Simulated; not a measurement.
# ZnSi3N: a trial structure relaxed, part 3 of 4

The task: take a trial cell of ZnSi3N to zero force and stress.

DFT PBE, scalar-relativistic, plane waves, PAW. The steps go on from the part before.

## (5) Spin check on a coarse mesh

The input, input.yaml:

```yaml
crystal:
  lattice:
    - [4.2213270907, 0.0, 0.0]
    - [-2.1106635453, 3.6557764982, 0.0]
    - [0.0, 0.0, 4.8230618985]
  atoms:
    - { symbol: Zn, position: [0.6666666667, 0.3333333333, 0.0] }
    - { symbol: Si, position: [0.3333333333, 0.6666666667, 0.5] }
    - { symbol: Si, position: [0.3333333333, 0.6666666667, 0.0] }
    - { symbol: Si, position: [0.0, 0.0, 0.5] }
    - { symbol: "N", position: [0.6666666667, 0.3333333333, 0.5], spin: 1.0 }
basis:
  ecutwfc: 420
kpoints:
  mp_grid: { grid: [6, 6, 4] }
hamiltonian:
  xc: pbe
scf:
  occupations: { method: gaussian, width: 0.1 }
  lower_state_search: "off"
output:
  forces: true
  stress: true
  eigenvalues: true
  populations: true
magnetization:
  spin_polarized: true
```

Launch:

```console
> dft run input.yaml --threads 1 --pin off --max-ram 2560MiB --backend cpu --events-out ev --progress --plain --runs-dir out
```

The log of the run (excerpt; [...] marks lines left out):

```text
[...]
SCF converged after 21 iterations
Magnetization: 0.0000 μB (14.5000 up, 14.5000 down)
Absolute magnetization: 0.0000 μB (∫|ρ↑−ρ↓|, with the PAW one-centre terms)
Spin contamination: 0.0000 ħ² per cell (⟨S²⟩ above its minimum at these occupations)
[...]
  k-point 0 ↑: bands = ["-6.6445", "-1.2817", "1.3147", "1.3147", "1.6713", "1.6713", "1.8732", "2.4852", "2.7023", "4.4083", "4.4083", "5.8565", "5.8565", "6.4800", "7.6037", "10.0958", "10.0958", "11.3995", "12.8139", "13.8995"]
[...]
--- Löwdin populations: 5 sites ---
  site symbol       q [e]    m [muB]
     0     Zn     10.7998     0.0000
     1     Si      3.7048    -0.0000
     2     Si      4.6707    -0.0000
     3     Si      3.6189     0.0000
     4      N      5.7776     0.0000
  spilling = 0.014763 (of n_electrons = 29.000000)
```

Run time: 19 s. Hardware: 1 thread of Intel Xeon at 2.70GHz, shared host; peak memory 0.37 GiB.

Per atom:

```
atom  Löwdin electrons
 Zn1             10.80
 Si2              3.70
 Si3              4.67
 Si4              3.62
  N5              5.78
```

The Löwdin counts miss 0.43 of the 29 electrons, which the atomic orbitals do not span, so they are no charges.

The same cell is solved with trial moments on N. The largest site moment that stays is 0.00 μB and the cell's total 0.00 μB. The workflow keeps spin only above 0.25 μB on a site, so the next run goes without spin.

## (6) Relaxation on the finer mesh

The end of the coarse run is made exact in the group found at a tolerance of 0.06 Å and reduced to its primitive cell.

The input, input.yaml:

```yaml
crystal:
  lattice:
    - [4.2213270907, 0.0, 0.0]
    - [-2.1106635453, 3.6557764982, 0.0]
    - [0.0, 0.0, 4.8230618985]
  atoms:
    - { symbol: Zn, position: [0.6666666667, 0.3333333333, 0.0] }
    - { symbol: Si, position: [0.3333333333, 0.6666666667, 0.5] }
    - { symbol: Si, position: [0.3333333333, 0.6666666667, 0.0] }
    - { symbol: Si, position: [0.0, 0.0, 0.5] }
    - { symbol: "N", position: [0.6666666667, 0.3333333333, 0.5] }
basis:
  ecutwfc: 420
kpoints:
  mp_grid: { grid: [12, 12, 8] }
hamiltonian:
  xc: pbe
scf:
  occupations: { method: gaussian, width: 0.1 }
output:
  forces: true
  stress: true
  eigenvalues: true
  write_density: true
  write_potential: true
  elf: true
  volumetric_format: npy
relax:
  adjacent_minimum: "off"
  f_tol: 0.01
  max_steps: 80
  cell: { stress_tol: 0.05 }
```

Launch:

```console
> dft run input.yaml --threads 1 --pin off --max-ram 2560MiB --backend cpu --events-out ev --progress --plain --runs-dir out
```

The log of the run:

```text
Warning: RAYON_NUM_THREADS=1 ignored (pool sized by the plan → 1); use --threads N
[... 10 set-up lines as earlier in the session ...]
Crystal: 5 atoms, lattice volume = 74.431 Å³
Basis set: ecut = 420 eV, 1463 PW (Γ), exchange–correlation on 60×60×72 points (8 copies of the dense FFT grid, shifted against one another)
Bands: 20, of which v1, the nominal top of the filled ones, is band 15 counted from 1 (14 counted from 0)
[... 1 set-up line as earlier in the session ...]
Space group: P-6m2 (ITA 187), of the structure as read, at distance tolerance 4.2e-5 Å
k-points: 95 of 1152 (time reversal used)
[... 10 set-up lines as earlier in the session ...]
SCF iter   1: F=—  HF=-5605.722812 eV  |F-HF|=—  |Δ(HF+E_count)|=         —  Δρ=5.77e-3  dr2=2.62e-2  ethr=1.77e-3  ⟨swp⟩=5.9  Hψ=10060  notcnv=0
preconditioner: auto → Kerker (q_TF=auto, 2.332 Å⁻¹)  [metal: Δε(μ)=0.009 eV  Ē_g=8.785 eV  σ=0.100 eV  W_gap=0.05  n_scr=20 (ndim 8)  ℏωp=23.2 eV  f_vac=0.000  D(μ)=2.30/eV (n_scr^D=20)]
SCF iter   2: F=—  HF=-5605.720116 eV  |F-HF|=—  |Δ(HF+E_count)|=   2.70e-3  Δρ=2.48e-3  dr2=7.24e-3  ethr=9.04e-5  ⟨swp⟩=2.0  Hψ=3257  notcnv=0  defer=1
SCF iter   3: F=—  HF=-5605.719381 eV  |F-HF|=—  |Δ(HF+E_count)|=   7.34e-4  Δρ=1.36e-3  dr2=1.13e-3  ethr=2.50e-5  ⟨swp⟩=2.3  Hψ=2880  notcnv=0  defer=1
SCF iter   4: F=—  HF=-5605.718992 eV  |F-HF|=—  |Δ(HF+E_count)|=   3.90e-4  Δρ=4.41e-4  dr2=1.87e-4  ethr=3.91e-6  ⟨swp⟩=2.1  Hψ=2502  notcnv=0  defer=2
SCF iter   5: F=—  HF=-5605.718964 eV  |F-HF|=—  |Δ(HF+E_count)|=   2.73e-5  Δρ=1.79e-4  dr2=2.72e-5  ethr=6.44e-7  ⟨swp⟩=2.7  Hψ=3214  notcnv=0  defer=2
SCF iter   6: F=—  HF=-5605.718946 eV  |F-HF|=—  |Δ(HF+E_count)|=   1.88e-5  Δρ=4.54e-5  dr2=2.11e-6  ethr=9.39e-8  ⟨swp⟩=1.8  Hψ=2219  notcnv=0  defer=2
SCF iter   7: F=—  HF=-5605.718946 eV  |F-HF|=—  |Δ(HF+E_count)|=   5.13e-7  Δρ=1.64e-5  dr2=2.16e-7  ethr=7.27e-9  ⟨swp⟩=2.8  Hψ=3097  notcnv=0  defer=2
SCF iter   8: F=-5605.718946 eV  HF=-5605.718946 eV  |F-HF|=2.81e-9  |Δ(HF+E_count)|=   3.75e-8  Δρ=2.99e-6  dr2=4.68e-9  ethr=3.45e-10  ⟨swp⟩=10.8  Hψ=12517  notcnv=0
SCF 1 converged in 8 iterations: F = -5605.718946 eV  dr2 = 4.68e-9
relax step   1: F+E_penalty+E_count = -5605.71894622 eV  Δ(F+E_penalty+E_count) = +0.000e0 eV  max|allowed force component| = 2.109e-16 eV/Å  Δτ_max = 0.0000 Å  P = -0.470 GPa  Ω = 74.431 Å³  (8 SCF iters, dr2 threshold 1.00e-7 eV, accepted)
Crystal: 5 atoms, lattice volume = 74.255 Å³
[... 2 set-up lines as earlier in the session ...]
iter 1 solved again at ethr=1.67e-6 eV; its pass at ethr=3.10e-3 eV (dr2=4.85e-4 eV) is discarded
SCF iter   1: F=—  HF=-5605.723538 eV  |F-HF|=—  |Δ(HF+E_count)|=         —  Δρ=7.78e-4  dr2=5.10e-4  ethr=1.67e-6  ⟨swp⟩=2.1  Hψ=10700  notcnv=0
preconditioner: auto → Kerker (q_TF=auto, 2.333 Å⁻¹)  [metal: Δε(μ)=0.015 eV  Ē_g=8.834 eV  σ=0.100 eV  W_gap=0.08  n_scr=20 (ndim 8)  ℏωp=23.2 eV  f_vac=0.000  D(μ)=2.16/eV (n_scr^D=20)]
SCF iter   2: F=—  HF=-5605.723448 eV  |F-HF|=—  |Δ(HF+E_count)|=   8.91e-5  Δρ=4.25e-4  dr2=1.74e-4  ethr=1.67e-6  ⟨swp⟩=1.0  Hψ=1900  notcnv=0
SCF iter   3: F=—  HF=-5605.723387 eV  |F-HF|=—  |Δ(HF+E_count)|=   6.18e-5  Δρ=4.00e-5  dr2=1.11e-6  ethr=6.00e-7  ⟨swp⟩=1.9  Hψ=2653  notcnv=0
iter 4 did not close the SCF: its close was put off for the readings that it lacked (scf_convergence_deferred on its scf_iter line)
SCF iter   4: F=-5605.723386 eV  HF=-5605.723386 eV  |F-HF|=3.79e-7  |Δ(HF+E_count)|=   1.44e-7  Δρ=1.85e-5  dr2=1.94e-7  ethr=3.81e-9  ⟨swp⟩=2.3  Hψ=3286  notcnv=0
iter 5 did not close the SCF: its close was put off for the readings that it lacked (scf_convergence_deferred on its scf_iter line)
SCF iter   5: F=-5605.723386 eV  HF=-5605.723386 eV  |F-HF|=2.94e-8  |Δ(HF+E_count)|=   9.01e-8  Δρ=8.66e-6  dr2=3.47e-8  ethr=6.69e-10  ⟨swp⟩=2.0  Hψ=2938  notcnv=0
SCF iter   6: F=-5605.723386 eV  HF=-5605.723386 eV  |F-HF|=2.20e-9  |Δ(HF+E_count)|=   7.38e-9  Δρ=2.59e-6  dr2=4.65e-9  ethr=1.19e-10  ⟨swp⟩=6.0  Hψ=11235  notcnv=0
SCF 2 converged in 6 iterations: F = -5605.723386 eV  dr2 = 4.65e-9
relax step   2: F+E_penalty+E_count = -5605.72338637 eV  Δ(F+E_penalty+E_count) = -4.440e-3 eV  max|allowed force component| = 3.755e-16 eV/Å  Δτ_max = 0.0000 Å  P = -0.196 GPa  Ω = 74.255 Å³  energy of the carried Pulay correction = +1.833e-4 eV  (6 SCF iters, dr2 threshold 5.00e-7 eV, accepted)
Crystal: 5 atoms, lattice volume = 74.971 Å³
Basis set: ecut = 420 eV, 1451 PW (Γ), exchange–correlation on 60×60×72 points (8 copies of the dense FFT grid, shifted against one another)
iter 1 solved again at ethr=5.42e-5 eV; its pass at ethr=3.10e-3 eV (dr2=1.57e-2 eV) is discarded
SCF iter   1: F=—  HF=-5605.732070 eV  |F-HF|=—  |Δ(HF+E_count)|=         —  Δρ=4.13e-3  dr2=1.58e-2  ethr=5.42e-5  ⟨swp⟩=1.0  Hψ=12328  notcnv=0
preconditioner: auto → Kerker (q_TF=auto, 2.329 Å⁻¹)  [metal: Δε(μ)=0.005 eV  Ē_g=8.846 eV  σ=0.100 eV  W_gap=0.03  n_scr=20 (ndim 8)  ℏωp=23.1 eV  f_vac=0.000  D(μ)=2.06/eV (n_scr^D=20)]
SCF iter   2: F=—  HF=-5605.728955 eV  |F-HF|=—  |Δ(HF+E_count)|=   3.11e-3  Δρ=2.38e-3  dr2=5.61e-3  ethr=5.42e-5  ⟨swp⟩=1.0  Hψ=1900  notcnv=0
SCF iter   3: F=—  HF=-5605.727402 eV  |F-HF|=—  |Δ(HF+E_count)|=   1.55e-3  Δρ=7.77e-4  dr2=3.20e-4  ethr=1.93e-5  ⟨swp⟩=2.3  Hψ=3070  notcnv=0
SCF iter   4: F=—  HF=-5605.727224 eV  |F-HF|=—  |Δ(HF+E_count)|=   1.78e-4  Δρ=2.07e-4  dr2=1.86e-5  ethr=1.10e-6  ⟨swp⟩=2.2  Hψ=3056  notcnv=0
SCF iter   5: F=—  HF=-5605.727225 eV  |F-HF|=—  |Δ(HF+E_count)|=   1.12e-6  Δρ=5.61e-5  dr2=2.19e-6  ethr=6.42e-8  ⟨swp⟩=2.4  Hψ=3142  notcnv=0
SCF iter   6: F=-5605.727225 eV  HF=-5605.727225 eV  |F-HF|=6.84e-10  |Δ(HF+E_count)|=   4.47e-7  Δρ=1.11e-5  dr2=1.33e-7  ethr=1.72e-9  ⟨swp⟩=11.0  Hψ=15810  notcnv=0
SCF 3 converged in 6 iterations: F = -5605.727225 eV  dr2 = 1.33e-7
relax step   3: F+E_penalty+E_count = -5605.72722484 eV  Δ(F+E_penalty+E_count) = -3.838e-3 eV  max|allowed force component| = 2.183e-16 eV/Å  Δτ_max = 0.0000 Å  P = -0.467 GPa  Ω = 74.971 Å³  energy of the carried Pulay correction = -5.073e-4 eV  (6 SCF iters, dr2 threshold 5.00e-7 eV, accepted)
[... 11 lines left out ...]
relax step   4: F+E_penalty+E_count = -5605.73043777 eV  Δ(F+E_penalty+E_count) = -3.213e-3 eV  max|allowed force component| = 1.221e-16 eV/Å  Δτ_max = 0.0000 Å  P = +0.179 GPa  Ω = 74.254 Å³  energy of the carried Pulay correction = +2.049e-4 eV  (6 SCF iters, dr2 threshold 5.00e-7 eV, accepted)
[... 13 lines left out ...]
relax step   5: F+E_penalty+E_count = -5605.73033483 eV  Δ(F+E_penalty+E_count) = +1.029e-4 eV  max|allowed force component| = 3.294e-16 eV/Å  Δτ_max = 0.0000 Å  P = -0.058 GPa  Ω = 74.423 Å³  energy of the carried Pulay correction = +3.312e-5 eV  (6 SCF iters, dr2 threshold 1.11e-7 eV, accepted)
[... 12 lines left out ...]
relax step   6: F+E_penalty+E_count = -5605.73038461 eV  Δ(F+E_penalty+E_count) = -4.978e-5 eV  max|allowed force component| = 4.848e-16 eV/Å  Δτ_max = 0.0000 Å  P = -0.000 GPa  Ω = 74.386 Å³  energy of the carried Pulay correction = +7.097e-5 eV  (6 SCF iters, dr2 threshold 1.54e-8 eV, accepted)
[... 10 lines left out ...]
relax step   7: F+E_penalty+E_count = -5605.73062108 eV  Δ(F+E_penalty+E_count) = -2.365e-4 eV  max|allowed force component| = 3.664e-16 eV/Å  Δτ_max = 0.0000 Å  P = +0.005 GPa  Ω = 74.386 Å³  stress off target by 5.32e-2 GPa  SCF on the basis re-selected at this cell (its energy is not comparable with the rows above)  (6 SCF iters)
[... 12 lines left out ...]
relax step   8: F+E_penalty+E_count = -5605.73061229 eV  Δ(F+E_penalty+E_count) = +8.790e-6 eV  max|allowed force component| = 3.451e-16 eV/Å  Δτ_max = 0.0000 Å  P = +0.001 GPa  Ω = 74.403 Å³  energy of the carried Pulay correction = -1.911e-5 eV  (6 SCF iters, dr2 threshold 7.07e-9 eV, accepted)
iter 1 solved again at ethr=5.81e-7 eV; its pass at ethr=3.10e-3 eV (dr2=1.69e-4 eV) is discarded
SCF iter   1: F=—  HF=-5605.730637 eV  |F-HF|=—  |Δ(HF+E_count)|=         —  Δρ=2.57e-6  dr2=2.02e-9  ethr=5.81e-7  ⟨swp⟩=3.1  Hψ=14843  notcnv=0
eigensolver tolerance schedule: the retry pair's looser diagonalisation over-reported the residual by 83455.87 of it (diagonalisation noise at an unbounded share of the residual, at the tolerance the schedule requests for it); recorded, not acted on — ethr = c·dr2/N_el stays at c = 1.0e-1
preconditioner: auto → Kerker (q_TF=auto, 2.332 Å⁻¹)  [metal: Δε(μ)=0.018 eV  Ē_g=8.842 eV  σ=0.100 eV  W_gap=0.10  n_scr=20 (ndim 8)  ℏωp=23.2 eV  f_vac=0.000  D(μ)=2.00/eV (n_scr^D=20)]
SCF iter   2: F=—  HF=-5605.730629 eV  |F-HF|=—  |Δ(HF+E_count)|=   8.37e-6  Δρ=1.27e-6  dr2=4.98e-10  ethr=6.97e-12  ⟨swp⟩=3.2  Hψ=4728  notcnv=0
SCF iter   3: F=—  HF=-5605.730629 eV  |F-HF|=—  |Δ(HF+E_count)|=  2.24e-10  Δρ=8.46e-7  dr2=2.25e-10  ethr=1.72e-12  ⟨swp⟩=1.0  Hψ=1900  notcnv=0
iter 4 did not close the SCF: its close was put off for the readings that it lacked (scf_convergence_deferred on its scf_iter line)
SCF iter   4: F=-5605.730629 eV  HF=-5605.730629 eV  |F-HF|=2.00e-11  |Δ(HF+E_count)|=  2.04e-10  Δρ=1.48e-7  dr2=1.59e-11  ethr=1.00e-12  ⟨swp⟩=2.9  Hψ=3346  notcnv=0
iter 5 did not close the SCF: its close was put off for the readings that it lacked (scf_convergence_deferred on its scf_iter line)
SCF iter   5: F=-5605.730629 eV  HF=-5605.730629 eV  |F-HF|=2.73e-12  |Δ(HF+E_count)|=  4.55e-12  Δρ=7.37e-8  dr2=4.97e-12  ethr=1.00e-12  ⟨swp⟩=1.0  Hψ=1900  notcnv=0
iter 6 did not close the SCF: its close was put off for the readings that it lacked (scf_convergence_deferred on its scf_iter line)
SCF iter   6: F=-5605.730629 eV  HF=-5605.730629 eV  |F-HF|=0.00e0  |Δ(HF+E_count)|=  9.09e-13  Δρ=3.39e-8  dr2=1.26e-12  ethr=1.00e-12  ⟨swp⟩=1.0  Hψ=1900  notcnv=0
iter 7 did not close the SCF: its close was put off for the readings that it lacked (scf_convergence_deferred on its scf_iter line)
SCF iter   7: F=-5605.730629 eV  HF=-5605.730629 eV  |F-HF|=9.09e-13  |Δ(HF+E_count)|=  9.09e-13  Δρ=1.92e-8  dr2=2.39e-13  ethr=1.00e-12  ⟨swp⟩=1.0  Hψ=1900  notcnv=0
SCF iter   8: F=-5605.730629 eV  HF=-5605.730629 eV  |F-HF|=2.73e-12  |Δ(HF+E_count)|=  2.73e-12  Δρ=9.69e-9  dr2=5.53e-14  ethr=1.00e-12  ⟨swp⟩=3.0  Hψ=6721  notcnv=0
SCF 9 converged in 8 iterations: F = -5605.730629 eV  dr2 = 5.53e-14
relax step   9: F+E_penalty+E_count = -5605.73062882 eV  Δ(F+E_penalty+E_count) = -1.654e-5 eV  max|allowed force component| = 3.451e-16 eV/Å  Δτ_max = 0.0000 Å  P = +0.001 GPa  Ω = 74.403 Å³  stress off target by 3.99e-3 GPa  SCF on the basis re-selected at this cell (its energy is not comparable with the rows above)  (8 SCF iters)
basis re-selected at this cell: Δ(F+E_penalty+E_count) = -1.654e-5 eV, ΔP = +0.000 GPa vs the last step (what re-selecting the basis moved, of the pressure what is left beyond the Pulay correction that the steps carried, after the strain that the cell walked since its last selection, with what the two solves' SCF thresholds leave and, on support functions, any second-order correction that the steps lacked; it is no measure of the basis error at this ecutwfc). This SCF's stress stands 3.99e-3 GPa from its target on what of the cell is left free (relax.cell.stress_tol is 5.00e-2 GPa) and its largest allowed force component is 3.45e-16 eV/Å (relax.f_tol is 1.00e-2 eV/Å): within both
SCF converged after 8 iterations
Free energy (F): -5605.730629 eV
Harris-Foulkes:  -5605.730629 eV  (|F-HF|=2.73e-12)
Internal energy: -5605.720652 eV  (E = F + TS)
E sigma→0 (E₀):  -5605.725640 eV
Entropy (-TS):   -0.009977 eV (-1.995 meV/atom)
Fermi energy:    8.428583 eV
--- Per-component energies (eV) ---
  E_band       = 71.322914
  E_kinetic    = 374.766929
  E_local      = -2202.571162  (includes V_loc(G=0)·N_el)
  E_nonlocal   = 734.349704
  E_hartree    = 923.494692
  E_xc         = -362.326619
  E_vxc        = -267.724186  (∫ρ·V_xc dr)
  E_paw        = -3487.018013  (= ΣΔE_a)
  E_vpaw       = -414.487511  (= ΣTr[D̂ρ^β])
  E_aug_tail   = -0.000246  (compensation charges beyond the density's cutoff)
  E_ewald      = -1586.415937
  E_smearing   = -0.009977  (= −TS)
  E_closure    = -0.000000  (closes the sum)
  Σ components = -5605.730629   (vs F -5605.730629, Δ=0.00e0)
--- Forces (eV/Å), atoms counted from 1 ---
  atom   1  Zn    -0.00000000     0.00000000    -0.00000000
  atom   2  Si    -0.00000000    -0.00000000    -0.00000000
  atom   3  Si     0.00000000    -0.00000000     0.00000000
  atom   4  Si     0.00000000    -0.00000000     0.00000000
  atom   5  N     -0.00000000     0.00000000    -0.00000000
  max |Σ_I F_I| component: 2.45e-16 eV/Å
--- Stress (GPa, compression-positive) ---
       -0.000571      -0.000000       0.000000
       -0.000000      -0.000571      -0.000000
        0.000000      -0.000000       0.003987
  P = ⅓ Tr σ = 0.0009 GPa (0.009 kbar)
--- Band table (eV; the first three rows and the last of 95) ---
  k-point 0: bands = ["-6.7449", "-1.2098", "1.3355", "1.3355", "1.7148", "1.7148", "1.8436", "2.4429", "2.6065", "4.3355", "4.3355", "5.8847", "5.8847", "6.7312", "7.7931", "10.0630", "10.0630", "11.5088", "12.9205", "13.9005"]
  k-point 1: bands = ["-6.7208", "-1.2290", "1.3381", "1.3381", "1.4539", "1.7043", "1.7043", "1.8933", "3.7134", "4.3723", "4.3723", "5.9089", "5.9089", "6.8210", "7.7385", "9.8659", "9.8659", "11.2620", "13.2134", "13.4052"]
  k-point 2: bands = ["-6.6605", "-1.3021", "0.8198", "1.3446", "1.3446", "1.6798", "1.6798", "1.7320", "4.4628", "4.4628", "4.9816", "5.9725", "5.9725", "7.0808", "7.6571", "9.4415", "9.4415", "10.8382", "12.8635", "12.8635"]
  k-point 94: bands = ["-5.5028", "-1.1842", "-0.6973", "-0.0106", "1.4900", "1.5496", "1.8274", "1.8338", "2.1285", "2.8256", "4.5135", "6.5905", "6.9505", "7.8592", "8.7688", "11.1031", "11.2459", "11.9036", "13.8212", "14.2240"]
--- Relaxed structure (7 steps of the walk, 7 accepted, 2 SCFs on fresh bases) ---
  F+E_penalty+E_count = -5605.73062882 eV   max|allowed force component| = 3.451e-16 eV/Å   (the final SCF, on the basis selected at the relaxed cell)
  cell:  # Å, volume = 74.4030 Å³
    - [4.178097024749223, -2.8571930325991376e-11, 5.4330323768500444e-30]
    - [-2.089048512349868, 3.618338162923295, -6.887062802550545e-19]
    - [-6.0381547181263663e-33, -9.086094352772215e-19, 4.921558410310642]
  atoms:
    - { symbol: Zn, position: [0.6666666666666665, 0.3333333333333332, 1.2939841813851741e-33] }
    - { symbol: Si, position: [0.3333333333333333, 0.6666666666666664, 0.49999999999999994] }
    - { symbol: Si, position: [0.3333333333333333, 0.6666666666666664, 8.425943506694157e-35] }
    - { symbol: Si, position: [1.717688769150366e-32, -2.046300565911438e-33, 0.49999999999999994] }
    - { symbol: N, position: [0.6666666666666665, 0.3333333333333332, 0.49999999999999994] }
```

It took 2.4 min on 1 thread of Intel Xeon at 2.70GHz, shared host; peak memory 0.45 GiB.

Step by step:

| step | E - E(step 1) (eV/cell) | largest force component (eV/Å) | pressure (GPa) | volume (Å³) |
| --- | --- | --- | --- | --- |
| 1 | 0.0000 | 0.0000 | -0.47 | 74.43 |
| 2 | -0.0044 | 0.0000 | -0.20 | 74.25 |
| 3 | -0.0083 | 0.0000 | -0.47 | 74.97 |
| 4 | -0.0115 | 0.0000 | 0.18 | 74.25 |
| 5 | -0.0114 | 0.0000 | -0.06 | 74.42 |
| 6 | -0.0114 | 0.0000 | 0.00 | 74.39 |
| 7 | -0.0117 | 0.0000 | 0.00 | 74.39 |
| 8 | -0.0117 | 0.0000 | 0.00 | 74.40 |
| 9 | -0.0117 | 0.0000 | 0.00 | 74.40 |

Step 1 is the start. Steps 7, 9 each repeat the geometry before them on a plane-wave basis chosen anew, so the energy can jump there without any move.

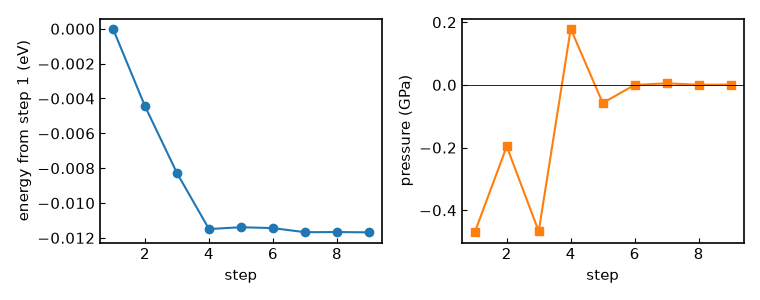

Energy and pressure along the relaxation.

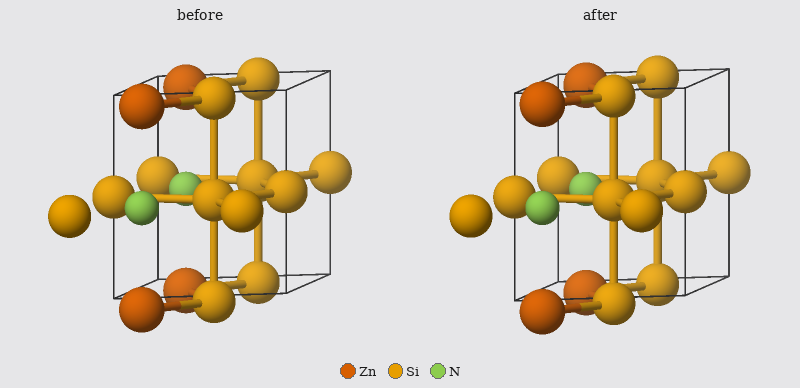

The structure before (left) and after (right) the relaxation, drawn at the same scale.

|  | before | after | change |
| --- | --- | --- | --- |
| a (Å) | 4.221 | 4.178 | -1.0 % |
| b (Å) | 4.221 | 4.178 | -1.0 % |
| c (Å) | 4.823 | 4.922 | +2.0 % |
| volume (Å³/atom) | 14.89 | 14.88 | 0.0 % |
| shortest distance (Å) | 2.412 | 2.412 | 0.0 % |
| space group (0.01 Å) | P-6m2 | P-6m2 | same |

Forces and stress were held to the start's 12 operations: a distortion of lower symmetry was not tested.

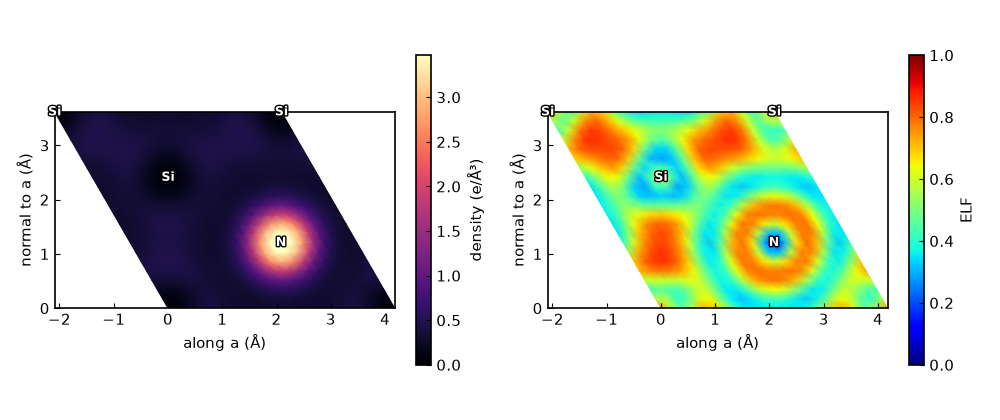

Density (left) and ELF (right) in a lattice plane of the grid's cell (edges 4.18 and 4.18 Å, at 0.500 of the third edge), which holds Si and N. Only atoms in the plane are labelled. Both are smooth fields of the valence electrons: close to the nuclei they are not physical.

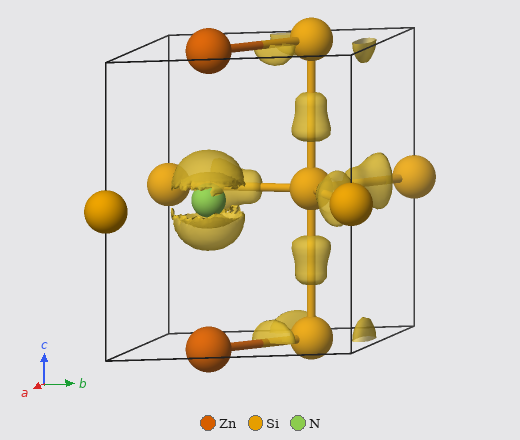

Surface of ELF = 0.80, drawn in one cell.

The highest ELF values outside the cores: 0.86 in the shell around N, 0.7 Å from N; 0.86 on the Si–Si line, 1.0 Å from Si; 0.84 on the Si–Zn line, 0.9 Å from Si.

[end of part 3 of 4]
